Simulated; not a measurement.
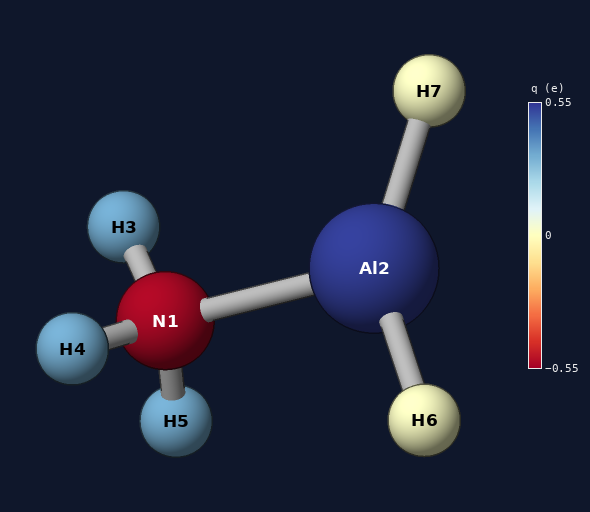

Atoms are coloured by their Mulliken charges. The species has charge +1 and is a spin singlet. The geometry was computed by an optimisation with PBE0-D4/def2-TZVP. No frequency run is at hand to confirm it as a minimum. Properties computed with RKS PBE0-D4/def2-TZVP.

Q: Which atom carries the highest charge (most positive or least negative)?

A: Al2 (0.53 e).

Q: And the lowest?

A: N1 (−0.53 e).

Give the Mulliken charges atom by atom.

```csv
atom,value (e)
N1,−0.53
Al2,0.53
H3,0.33
H4,0.32
H5,0.32
H6,0.01
H7,0.01
```

Mulliken values depend strongly on the basis set and can even reverse the polarity of a bond.

Run time: the PBE0-D4/def2-TZVP relaxation behind this (7 atoms in its input) needed 6 s (wall time) on 2 threads of Arm Neoverse V2. The host was shared with other jobs. The program was a development build.
